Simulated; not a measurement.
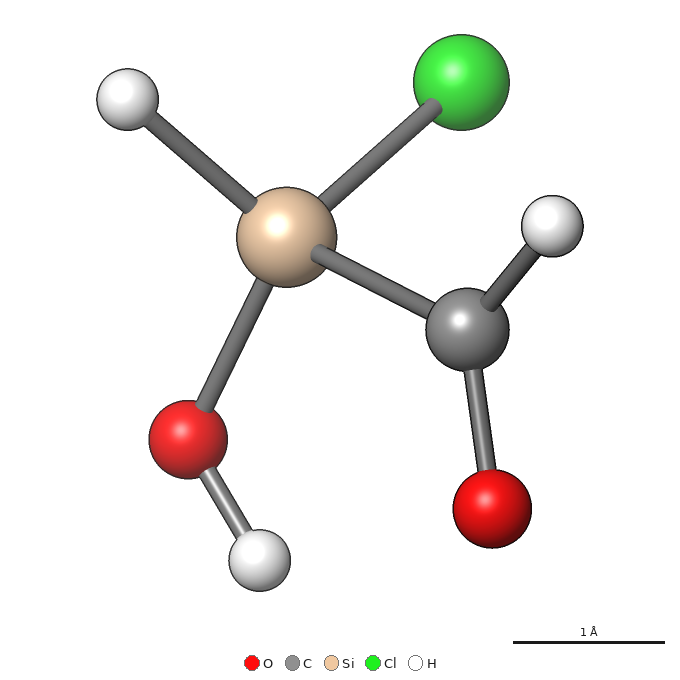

The picture shows the input geometry.

Input:

```yaml
crystal:
  periodic: [false, false, false]
  atoms:
    - {symbol: O, position_ang: [0.682025, 0.663964, 1.688351]}
    - {symbol: C, position_ang: [-0.032419, 0.978408, 0.765931]}
    - {symbol: Si, position_ang: [-0.321869, -0.331045, -0.609600]}
    - {symbol: O, position_ang: [0.397222, -1.681068, -0.064254]}
    - {symbol: Cl, position_ang: [0.559773, 0.438081, -2.292877]}
    - {symbol: H, position_ang: [-0.459971, 2.004506, 0.723254]}
    - {symbol: H, position_ang: [-1.735415, -0.601739, -0.937043]}
    - {symbol: H, position_ang: [1.002654, -1.528207, 0.670438]}
basis:
  gaussian: {orbitals: def2-SVP}
magnetization: {spin_polarized: true, initial_magnetization: 0}
hamiltonian: {xc: {name: BLYP}}
md: {timestep: 1 fs, n_steps: 50, ensemble: nvt_nose_hoover, temperature: 1000, initial_velocities: maxwell_boltzmann, seed: 47}
```

It was started with:

```sh
dft run in.yaml --threads 2 --pin off --events-out ev --progress --plain --max-ram 4352MiB
```

What the program printed (its end):

```
mean field -25569.71431890 eV, -939.6696694447 hartree, gradient 8.6e-6 eV, S^2 0.000000; 1 other end points of the search recorded, 0 dependent functions left out
the calculation of the forces begins
reference -25569.71461901 eV, -939.6696804736 hartree; 28, 28 occupied and 65, 65 virtual orbitals, 1009 factors
md step    50: t =    50.00 fs  T =   452.6 K  F+E_penalty+E_count = -25569.71431890 eV  E_kin = 0.351025 eV  conserved = -25569.40960201 eV  (33 SCF iters)
Total energy: -25569.71461901 eV, -939.6696804736 hartree
Atom 0 at     0.574005     0.541835     1.956043 Å, force    -0.786157    -0.213938    -2.411650 eV/Å
Atom 1 at     0.042264     0.927234     0.885217 Å, force    -0.008660     1.983621     2.201385 eV/Å
Atom 2 at    -0.316291    -0.196993    -0.677019 Å, force     2.524940    -1.785984     2.679982 eV/Å
Atom 3 at     0.516946    -1.536040    -0.047679 Å, force     0.066410    -0.017425     0.208983 eV/Å
Atom 4 at     0.520034     0.336236    -2.420689 Å, force     0.506342     0.781392    -1.226398 eV/Å
Atom 5 at    -0.285911     2.050957     0.902768 Å, force     0.220533    -0.811608    -0.295258 eV/Å
Atom 6 at    -1.605111    -0.678258    -0.883090 Å, force    -2.269627    -0.111142    -0.438020 eV/Å
Atom 7 at     0.864756    -1.405032     0.877120 Å, force    -0.253780     0.175084    -0.719023 eV/Å
Dipole moment:    -0.263990     0.306944    -0.083946 e Å
```

The run converged.

Time and hardware: the run behind this (8 atoms in its input) took 71 s of wall time on 2 threads of Intel Xeon Platinum 8581C. The host was shared with other jobs. The program was a development build.
